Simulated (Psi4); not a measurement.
## CH6NPSi: single-point calculation (part 1 of 2)

The run: single-point calculation of CH6NPSi, SMILES C1NP[SiH2]1. Method and program: B3LYP/def2-TZVP, UKS, dispersion D3(BJ) (Psi4 1.11).

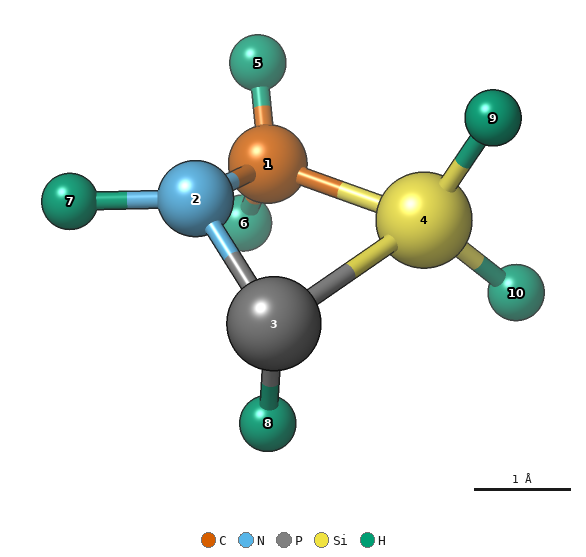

*The structure as given in the input (ball-and-stick view, seen at a tilt; atoms are numbered from 1 in the order of the input).*

## Input (input.inp)
```
memory 1600 MB

molecule m {
  0 1
  C     -0.440239     0.563708    -0.503472
  N      0.467361     0.677208     0.642028
  P      1.052561    -0.905992     1.052728
  Si     0.460961    -0.987292    -1.130572
  H     -0.447239     1.457308    -1.133872
  H     -1.475539     0.322408    -0.219572
  H      0.126500     1.500500     1.609100
  H     -0.174439    -1.583592     1.408328
  H      1.571761    -0.689892    -2.071272
  H     -0.350539    -2.115492    -1.658972
  symmetry c1
}

set basis def2-TZVP
set reference uks
set guess_mix true

set reference uhf
set stability_analysis follow
set max_attempts 5
energy("scf")
set reference uks
set stability_analysis none
set guess read
set guess_mix false

result = energy("b3lyp-d3bj")
print_variables()
```

Machine: 1 thread of Intel Xeon @ 2.50GHz (Skylake/Cascade Lake), 176 GiB of memory available, shared host.

Launch command:
```bash
psi4 -n 1 input.inp input.out
```

## Output
```
Psi4 1.11 release

   => Loading Basis Set <=

    Name: DEF2-TZVP
    Role: ORBITAL
    Keyword: BASIS

         ---------------------------------------------------------
                                   SCF
                              UHF Reference
                        1 Threads,   1525 MiB Core
         ---------------------------------------------------------

  ==> Geometry <==

    Molecular point group: c1
    Full point group: C1

    Geometry (in Angstrom), charge = 0, multiplicity = 1:

       Center              X                  Y                   Z               Mass
    ------------   -----------------  -----------------  -----------------  -----------------
         C           -0.945776895274     1.009345418192    -0.523727773009    12.000000000000
         N           -0.038176895274     1.122845418192     0.621772226991    14.003074004430
         P            0.547023104726    -0.460354581808     1.032472226991    30.973761998420
         SI          -0.044576895274    -0.541654581808    -1.150827773009    27.976926534650
         H           -0.952776895274     1.902945418192    -1.154127773009     1.007825032230
         H           -1.981076895274     0.768045418192    -0.239827773009     1.007825032230
         H           -0.379037895274     1.946137418192     1.588844226991     1.007825032230
         H           -0.679976895274    -1.137954581808     1.388072226991     1.007825032230
         H            1.066223104726    -0.244254581808    -2.091527773009     1.007825032230
         H           -0.856076895274    -1.669854581808    -1.679227773009     1.007825032230

  Running in c1 symmetry.

  Rotational constants: A =      0.22050  B =      0.15539  C =      0.10061 [cm^-1]
  Rotational constants: A =   6610.39595  B =   4658.47801  C =   3016.23093 [MHz]
  Nuclear repulsion =  220.837967499299623

  Charge       = 0
  Multiplicity = 1
  Electrons    = 48
  Nalpha       = 24
  Nbeta        = 24

  ==> Algorithm <==

  SCF Algorithm Type is DF.
  DIIS enabled.
  MOM disabled.
  Fractional occupation disabled.
  Guess Type is SAD.
  Energy threshold   = 1.00e-06
  Density threshold  = 1.00e-06
  Integral threshold = 1.00e-12

  ==> Primary Basis <==

  Basis Set: DEF2-TZVP
    Blend: DEF2-TZVP
    Number of shells: 72
    Number of basis functions: 172
    Number of Cartesian functions: 192
    Spherical Harmonics?: true
    Max angular momentum: 3

   => Loading Basis Set <=

    Name: (DEF2-TZVP AUX)
    Role: JKFIT
    Keyword: DF_BASIS_SCF

  ==> Integral Setup <==

  DFHelper Memory: AOs need 0.120 GiB; user supplied 1.118 GiB.
  SCF_SUBTYPE=INCORE selected. In-core MEM_DF algorithm will be used.
  Using in-core AOs.

  ==> MemDFJK: Density-Fitted J/K Matrices <==

    J tasked:                   Yes
    K tasked:                   Yes
    wK tasked:                   No
    Memory [MiB]:              1144
    Algorithm:                 Core
    Schwarz Cutoff:           1E-12
    Mask sparsity (%):       1.2507
    Fitting Condition:        1E-10

   => Auxiliary Basis Set <=

  Basis Set: (DEF2-TZVP AUX)
    Blend: DEF2-UNIVERSAL-JKFIT
    Number of shells: 162
    Number of basis functions: 516
    Number of Cartesian functions: 612
    Spherical Harmonics?: true
    Max angular momentum: 4

  Minimum eigenvalue in the overlap matrix is 7.9876488108E-04.
  Reciprocal condition number of the overlap matrix is 1.0256946041E-04.
    Using symmetric orthogonalization.

  ==> Pre-Iterations <==

  SCF Guess: Superposition of Atomic Densities via on-the-fly atomic UHF (no occupation information).

   -------------------------
    Irrep   Nso     Nmo
   -------------------------
     A        172     172
   -------------------------
    Total     172     172
   -------------------------

  ==> Iterations <==

                           Total Energy        Delta E     RMS |[F,P]|

   @DF-UHF iter SAD:  -725.02737673940464   -7.25027e+02   0.00000e+00
  Mixing beta HOMO/LUMO orbitals (24,25)
   @DF-UHF iter   1:  -725.31900274145266   -2.91626e-01   2.80997e-03 DIIS/ADIIS
   @DF-UHF iter   2:  -725.07420020912264    2.44803e-01   3.57933e-03 DIIS/ADIIS
   @DF-UHF iter   3:  -725.24502450698117   -1.70824e-01   3.73837e-03 DIIS/ADIIS
   @DF-UHF iter   4:  -725.42945530670931   -1.84431e-01   5.87912e-04 DIIS/ADIIS
   @DF-UHF iter   5:  -725.44919863946507   -1.97433e-02   2.60858e-04 DIIS/ADIIS
   @DF-UHF iter   6:  -725.45480694973685   -5.60831e-03   1.70870e-04 DIIS/ADIIS
   @DF-UHF iter   7:  -725.45710148491617   -2.29454e-03   1.17030e-04 DIIS/ADIIS
   @DF-UHF iter   8:  -725.45866086110186   -1.55938e-03   5.54172e-05 DIIS
   @DF-UHF iter   9:  -725.45902503643424   -3.64175e-04   3.10686e-05 DIIS
   @DF-UHF iter  10:  -725.45912103233240   -9.59959e-05   2.19891e-05 DIIS
   @DF-UHF iter  11:  -725.45920252756048   -8.14952e-05   1.36628e-05 DIIS
   @DF-UHF iter  12:  -725.45923796565137   -3.54381e-05   7.16969e-06 DIIS
   @DF-UHF iter  13:  -725.45924590472146   -7.93907e-06   3.39426e-06 DIIS
   @DF-UHF iter  14:  -725.45924734609309   -1.44137e-06   1.81959e-06 DIIS
   @DF-UHF iter  15:  -725.45924774308298   -3.96990e-07   1.11569e-06 DIIS
   @DF-UHF iter  16:  -725.45924793264373   -1.89561e-07   6.61442e-07 DIIS
  Energy and wave function converged.

    Wavefunction stable under totally symmetric rotations.
    Lowest totally symmetric eigenvalue: 0.085722
    Lowest UHF->UHF stability eigenvalues:
       A 0.085722

    Stability analysis over.

  ==> Post-Iterations <==

   @Spin Contamination Metric:   4.974455763E-07
   @S^2 Expected:                0.000000000E+00
   @S^2 Observed:                4.974455763E-07
   @S   Expected:                0.000000000E+00
   @S   Observed:                0.000000000E+00

    Orbital Energies [Eh]
    ---------------------

    Alpha Occupied:

       1A    -79.943582     2A    -68.779880     3A    -15.580502
       4A    -11.248609     5A     -7.485714     6A     -6.130105
       7A     -5.379274     8A     -5.378737     9A     -5.378385
      10A     -4.236187    11A     -4.235827    12A     -4.235685
      13A     -1.172737    14A     -0.886688    15A     -0.798545
      16A     -0.671046    17A     -0.606486    18A     -0.600958
      19A     -0.553721    20A     -0.485688    21A     -0.442658
      22A     -0.426124    23A     -0.373524    24A     -0.345995

    Alpha Virtual:

      25A      0.095464    26A      0.102689    27A      0.138629
      28A      0.149095    29A      0.174396    30A      0.187504
      31A      0.196060    32A      0.208084    33A      0.213257
      34A      0.260209    35A      0.269807    36A      0.289005
      37A      0.315188    38A      0.322909    39A      0.337207
      40A      0.354117    41A      0.378867    42A      0.391771
      43A      0.436588    44A      0.443070    45A      0.470610
      46A      0.482579    47A      0.503994    48A      0.511157
      49A      0.525904    50A      0.556980    51A      0.582220
      52A      0.589002    53A      0.598914    54A      0.622140
      55A      0.632432    56A      0.644686    57A      0.663688
      58A      0.714299    59A      0.733477    60A      0.753434
      61A      0.784659    62A      0.798555    63A      0.827736
      64A      0.876355    65A      0.899559    66A      0.926882
      67A      0.988321    68A      1.046678    69A      1.081096
      70A      1.124568    71A      1.186846    72A      1.210814
      73A      1.239585    74A      1.256175    75A      1.296901
      76A      1.311182    77A      1.345987    78A      1.375559
      79A      1.389164    80A      1.390235    81A      1.450453
      82A      1.467695    83A      1.470264    84A      1.523835
      85A      1.537726    86A      1.553121    87A      1.569208
      88A      1.603965    89A      1.612639    90A      1.618264
      91A      1.631302    92A      1.662256    93A      1.695442
      94A      1.695888    95A      1.736398    96A      1.772512
      97A      1.806465    98A      1.853078    99A      1.869301
     100A      1.887543   101A      1.916009   102A      1.942576
     103A      1.987754   104A      2.011758   105A      2.028396
     106A      2.042072   107A      2.126421   108A      2.162612
     109A      2.176784   110A      2.216488   111A      2.226589
     112A      2.236952   113A      2.259149   114A      2.274954
     115A      2.301879   116A      2.351840   117A      2.391862
     118A      2.428394   119A      2.481259   120A      2.493693
     121A      2.523409   122A      2.605886   123A      2.637536
     124A      2.714622   125A      2.746282   126A      2.770242
     127A      2.788558   128A      2.822350   129A      2.874843
     130A      2.926166   131A      2.979663   132A      3.011112
     133A      3.077612   134A      3.141418   135A      3.188581
     136A      3.232910   137A      3.287513   138A      3.373295
     139A      3.462666   140A      3.551091   141A      3.608140
     142A      3.640786   143A      3.666067   144A      3.703815
     145A      3.879228   146A      3.899351   147A      3.918252
     148A      4.145604   149A      4.453132   150A      4.545894
     151A      4.625106   152A      4.647458   153A      4.773985
     154A      4.973899   155A      5.168540   156A      5.233121
     157A      5.342955   158A      5.420613   159A      5.503131
     160A      5.704229   161A      5.752065   162A      5.864781
     163A      6.785932   164A      6.873313   165A      7.163216
     166A      7.997025   167A      8.146265   168A      8.361862
     169A     11.628743   170A     15.119985   171A     23.356783
     172A     33.356193

    Beta Occupied:

       1A    -79.943584     2A    -68.779877     3A    -15.580526
       4A    -11.248608     5A     -7.485717     6A     -6.130102
       7A     -5.379271     8A     -5.378750     9A     -5.378383
      10A     -4.236180    11A     -4.235824    12A     -4.235682
      13A     -1.172783    14A     -0.886707    15A     -0.798545
      16A     -0.671047    17A     -0.606504    18A     -0.600962
      19A     -0.553746    20A     -0.485690    21A     -0.442646
      22A     -0.426120    23A     -0.373550    24A     -0.346031

    Beta Virtual:

      25A      0.095468    26A      0.102692    27A      0.138628
      28A      0.149090    29A      0.174395    30A      0.187503
      31A      0.196062    32A      0.208081    33A      0.213253
      34A      0.260218    35A      0.269808    36A      0.289005
      37A      0.315194    38A      0.322907    39A      0.337212
      40A      0.354118    41A      0.378872    42A      0.391774
      43A      0.436606    44A      0.443073    45A      0.470607
      46A      0.482580    47A      0.503996    48A      0.511148
      49A      0.525906    50A      0.556978    51A      0.582211
      52A      0.589004    53A      0.598914    54A      0.622140
      55A      0.632422    56A      0.644684    57A      0.663685
      58A      0.714296    59A      0.733472    60A      0.753433
      61A      0.784663    62A      0.798552    63A      0.827734
      64A      0.876354    65A      0.899560    66A      0.926881
      67A      0.988322    68A      1.046679    69A      1.081097
      70A      1.124572    71A      1.186849    72A      1.210823
      73A      1.239587    74A      1.256175    75A      1.296904
      76A      1.311180    77A      1.345987    78A      1.375559
      79A      1.389165    80A      1.390235    81A      1.450453
      82A      1.467698    83A      1.470264    84A      1.523836
      85A      1.537721    86A      1.553125    87A      1.569211
      88A      1.603967    89A      1.612636    90A      1.618264
      91A      1.631286    92A      1.662257    93A      1.695442
      94A      1.695882    95A      1.736397    96A      1.772513
      97A      1.806470    98A      1.853078    99A      1.869297
     100A      1.887542   101A      1.916004   102A      1.942576
     103A      1.987755   104A      2.011755   105A      2.028395
     106A      2.042072   107A      2.126420   108A      2.162610
     109A      2.176786   110A      2.216488   111A      2.226588
     112A      2.236950   113A      2.259149   114A      2.274959
     115A      2.301878   116A      2.351842   117A      2.391858
     118A      2.428391   119A      2.481257   120A      2.493696
     121A      2.523408   122A      2.605884   123A      2.637533
     124A      2.714621   125A      2.746283   126A      2.770242
     127A      2.788557   128A      2.822345   129A      2.874850
     130A      2.926169   131A      2.979659   132A      3.011109
     133A      3.077612   134A      3.141421   135A      3.188581
     136A      3.232907   137A      3.287507   138A      3.373285
     139A      3.462664   140A      3.551090   141A      3.608139
     142A      3.640786   143A      3.666066   144A      3.703812
     145A      3.879225   146A      3.899350   147A      3.918252
     148A      4.145596   149A      4.453129   150A      4.545879
     151A      4.625093   152A      4.647446   153A      4.773971
     154A      4.973881   155A      5.168517   156A      5.233109
     157A      5.342921   158A      5.420589   159A      5.503110
     160A      5.704209   161A      5.752045   162A      5.864763
     163A      6.785933   164A      6.873320   165A      7.163217
     166A      7.997023   167A      8.146251   168A      8.361871
     169A     11.628746   170A     15.119981   171A     23.356784
     172A     33.356176

    Final Occupation by Irrep:
              A
    DOCC [    24 ]
    SOCC [     0 ]
    NA   [    24 ]
    NB   [    24 ]

  @DF-UHF Final Energy:  -725.45924793264373

   => Energetics <=

    Nuclear Repulsion Energy =            220.8379674992996229
    One-Electron Energy =               -1441.8410355098758373
    Two-Electron Energy =                 495.5438200779325371
    Total Energy =                       -725.4592479326437342

  UHF NO Occupations:
  HONO-2 :   22  A 2.0000000
  HONO-1 :   23  A 2.0000000
  HONO-0 :   24  A 1.9999998
  LUNO+0 :   25  A 0.0000002
  LUNO+1 :   26  A 0.0000000
  LUNO+2 :   27  A 0.0000000
  LUNO+3 :   28  A 0.0000000

Computation Completed

Properties will be evaluated at   0.000000,   0.000000,   0.000000 [a0]

Properties computed using the SCF density matrix

 Multipole Moments:

 ------------------------------------------------------------------------------------
     Multipole            Electronic (a.u.)      Nuclear  (a.u.)        Total (a.u.)
 ------------------------------------------------------------------------------------

 L = 1.  Multiply by 2.5417464519 to convert [e a0] to [Debye]
 Dipole X            :          3.3960064           -4.0503482           -0.6543418
 Dipole Y            :         -1.7702000            1.8756894            0.1054894
 Dipole Z            :          2.7728252           -3.0278347           -0.2550095
 Magnitude           :                                                    0.7101557

 ------------------------------------------------------------------------------------

	total time  =         12 seconds =       0.20 minutes

   => Loading Basis Set <=

    Name: DEF2-TZVP
    Role: ORBITAL
    Keyword: BASIS

   => B3LYP-D3(BJ): Empirical Dispersion <=

        s6 =       1.000000
        s8 =       1.988900
        a1 =       0.398100
        a2 =       4.421100

         ---------------------------------------------------------
                                   SCF
                              UKS Reference
                        1 Threads,   1525 MiB Core
         ---------------------------------------------------------

  ==> Geometry <==

    Molecular point group: c1
    Full point group: C1

    Geometry (in Angstrom), charge = 0, multiplicity = 1:
```

Run time: the Psi4 run behind this (10 atoms in its input) needed 39 s on one thread of Intel Xeon Platinum 8259CL (Skylake/Cascade Lake). The machine was shared with other jobs, which can slow a run.
